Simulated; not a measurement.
# Atomic motion in the optical modes of SnO₂

SnO₂ in the trigonal space group P3̄m1; a = 3.181 Å and c = 4.457 Å. Drawn are two of the zone-centre modes. The arrows give direction and relative size of each atom's displacement. Modes computed with LDA by linear response (a plane-wave cutoff of 980 eV and 9 × 9 × 6 k-points), at the computed lattice constants.

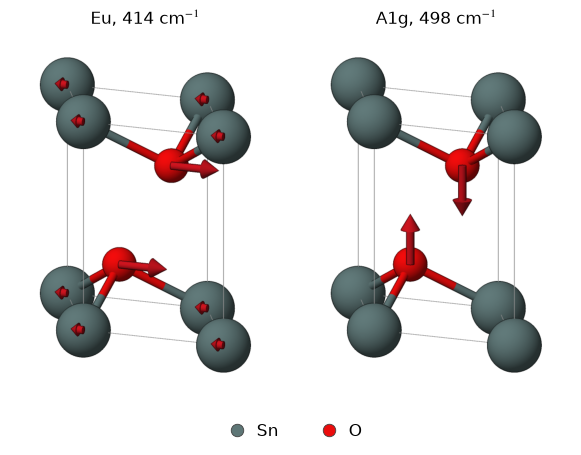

- The Eu mode at 414 cm⁻¹ is twofold, so the motion can also point elsewhere; in it O has 79 % of the kinetic energy. It absorbs infrared light.
- The A1g mode at 498 cm⁻¹: only O atoms move. It absorbs no infrared light.
- For polar vibrations these are the transverse frequencies; the longitudinal partner, which the crystal's own electric field lifts, lies higher.

The structure was drawn up for calculations; no measured crystal of this kind stands behind it.

Cost of the run (DFPT phonons, LDA, SnO2, 3 atoms, k-mesh 9×9×6, cutoff 979.6 eV): 51 s of wall time on 4 threads of Intel Xeon Platinum 8375C at 2.90GHz (Ice Lake), shared host.
